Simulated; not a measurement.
The calculation's input:

```
crystal:
  periodic: [false, false, false]
  atoms:
    - {symbol: C, position_ang: [-1.337787, 0.239691, -1.025440]}
    - {symbol: S, position_ang: [-0.766757, -1.193047, -0.062156]}
    - {symbol: Si, position_ang: [0.745344, -0.265425, 1.096705]}
    - {symbol: O, position_ang: [1.995865, 0.321789, 0.201153]}
    - {symbol: H, position_ang: [-0.527283, 0.659985, -1.619197]}
    - {symbol: H, position_ang: [-1.753316, 1.004902, -0.370050]}
    - {symbol: H, position_ang: [-2.119817, -0.118827, -1.693827]}
    - {symbol: H, position_ang: [1.175007, -1.325645, 2.044031]}
    - {symbol: H, position_ang: [0.218718, 0.929464, 1.795495]}
    - {symbol: H, position_ang: [2.453026, -0.303987, -0.363814]}
basis:
  gaussian: {orbitals: def2-TZVPP}
hamiltonian: {xc: pbe0, dispersion: d4}
output: {orbitals: {seedname: orbitals}}
```

Command:

```sh
dft run in.yaml --threads 2 --pin off --events-out ev --progress --plain --max-ram 4352MiB
```

Geometry: PBE0-D4/def2-TZVP.

Method: RKS PBE0-D4/def2-TZVPP.

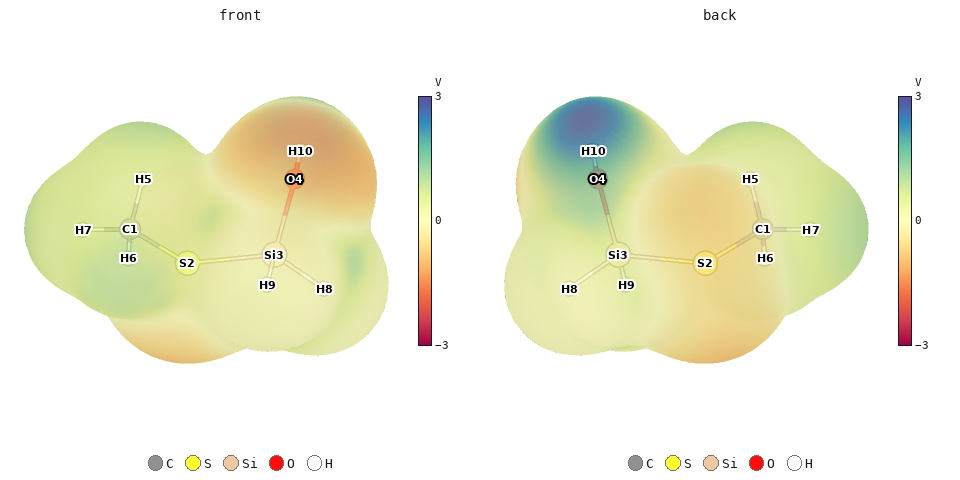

CH6OSSi. The electrostatic potential painted on the density surface at 0.002 e/bohr³, seen from the front and from behind; the colour scale runs from red (negative) to blue (positive).

Describe the electrostatic potential map.

The most negative region (about −1.2 V, or −28 kcal/mol for a unit charge) lies over O4, the most positive (about +2.7 V, or +62 kcal/mol for a unit charge) over H10. O4 is a likely acceptor of a hydrogen bond.

Time and hardware: the PBE0-D4/def2-TZVPP single point behind this (10 atoms in its input) needed 4.5 s of wall time on 2 threads of Arm Neoverse V1. The host was shared with other jobs. The program was a development build.
